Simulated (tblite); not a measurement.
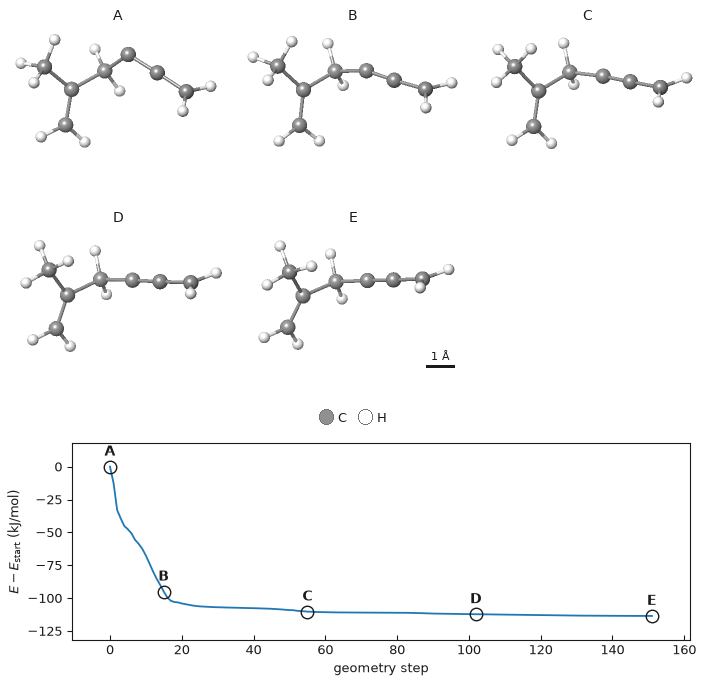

Frames of a relaxation of C$_{7}$H$_{9}$ (multiplicity 2), marked on the history of the run. A ball-and-stick model, seen at a tilt.

These are results of GFN2-xTB geometry optimisation, gas phase in tblite, not measurements. 

Question: Describe the path.

Answer: The atom that moves furthest after the best rigid fit is an H atom (1.35 Å). By element the largest moves are H 1.35 Å, C 1.04 Å. Among the contacts that change: C–C 1.309 → 1.222 Å, C–C 1.500 → 1.446 Å, C–C 1.314 → 1.352 Å, C–H 1.121 → 1.091 Å. Among the angles between lasting bonds that change: C–C–C 117.1° → 178.2°, H–C–H 126.6° → 118.5°, C–C–H 104.7° → 110.3°. Groups turn about C–C by about 40°. After 151 geometry steps the energy has fallen by 113.5 kJ/mol. Cost: 0.81 s on 1 thread of Arm Neoverse V1, with other jobs on the host. From step 0 to 15: a C atom moves most (0.69 Å), energy −95.1 kJ/mol. From step 15 to 55: H atoms move most (0.48 Å), energy −15.2 kJ/mol. From step 55 to 102: H atoms move most (0.53 Å), energy −2.01 kJ/mol. From step 102 to 151: H atoms move most (0.36 Å), energy −1.29 kJ/mol.

```json
{"step": "0", "E − E(0), kJ/mol": "0.00"}
{"step": "1", "E − E(0), kJ/mol": "-12.49"}
{"step": "2", "E − E(0), kJ/mol": "-33.00"}
{"step": "3", "E − E(0), kJ/mol": "-39.43"}
{"step": "4", "E − E(0), kJ/mol": "-45.14"}
{"step": "5", "E − E(0), kJ/mol": "-47.69"}
{"step": "6", "E − E(0), kJ/mol": "-50.79"}
{"step": "7", "E − E(0), kJ/mol": "-55.73"}
{"step": "8", "E − E(0), kJ/mol": "-58.74"}
{"step": "9", "E − E(0), kJ/mol": "-62.49"}
{"step": "10", "E − E(0), kJ/mol": "-67.61"}
{"step": "17", "E − E(0), kJ/mol": "-102.07"}
{"step": "25", "E − E(0), kJ/mol": "-106.27"}
{"step": "32", "E − E(0), kJ/mol": "-107.09"}
{"step": "40", "E − E(0), kJ/mol": "-107.64"}
{"step": "47", "E − E(0), kJ/mol": "-108.45"}
{"step": "55", "E − E(0), kJ/mol": "-110.25"}
{"step": "62", "E − E(0), kJ/mol": "-110.81"}
{"step": "69", "E − E(0), kJ/mol": "-110.97"}
{"step": "77", "E − E(0), kJ/mol": "-111.06"}
{"step": "84", "E − E(0), kJ/mol": "-111.23"}
{"step": "92", "E − E(0), kJ/mol": "-111.80"}
{"step": "99", "E − E(0), kJ/mol": "-112.13"}
{"step": "106", "E − E(0), kJ/mol": "-112.39"}
{"step": "114", "E − E(0), kJ/mol": "-112.72"}
{"step": "121", "E − E(0), kJ/mol": "-113.01"}
{"step": "129", "E − E(0), kJ/mol": "-113.29"}
{"step": "136", "E − E(0), kJ/mol": "-113.38"}
{"step": "144", "E − E(0), kJ/mol": "-113.49"}
{"step": "151", "E − E(0), kJ/mol": "-113.55"}
```
